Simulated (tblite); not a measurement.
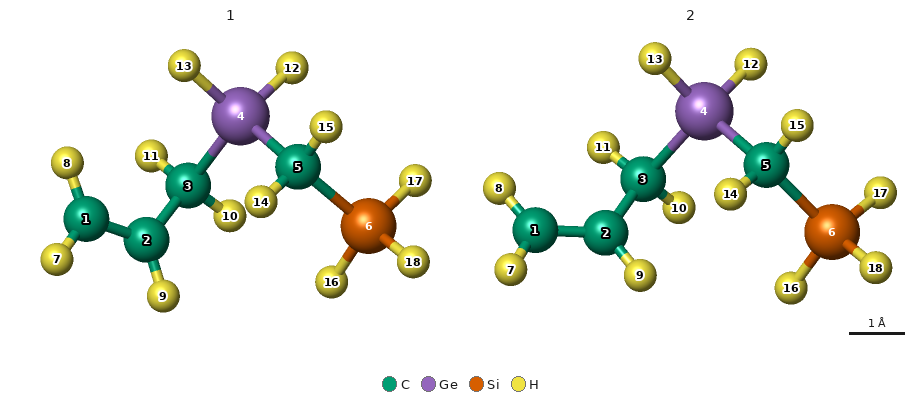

Two geometries of C4H12GeSi, drawn at one scale. One is the start of a relaxation, the other its converged end. Style: ball-and-stick. Shown at a tilt.

Level of theory: tblite, GFN2-xTB geometry optimisation, gas phase. 

> Which one is relaxed?

Structure 2 is the relaxed one. The atom that moves furthest after the best rigid fit is H8 (0.92 Å). By element the largest moves are H 0.92 Å, C 0.37 Å, Si 0.13 Å, Ge 0.12 Å. Some distances before and after: C3–Ge4 1.942 → 1.992 Å, Ge4–H12 1.556 → 1.513 Å, C1–C2 1.353 → 1.321 Å, C3–H10 1.119 → 1.091 Å. Among the angles between lasting bonds that change: C3–C2–H9 120.3° → 115.3°, Ge4–C5–Si6 109.2° → 113.6°, C1–C2–C3 120.7° → 124.8°. Among other motions, groups turn about C2–C3 by about 35°. The energy falls by 18.9 kJ/mol in 111 geometry steps.

Cost: the GFN2-xTB geometry optimisation behind this (18 atoms in its input) needed 0.64 s of wall time on one thread of Arm Neoverse V2, with a peak memory of 0.18 GiB. The host was shared with other jobs.
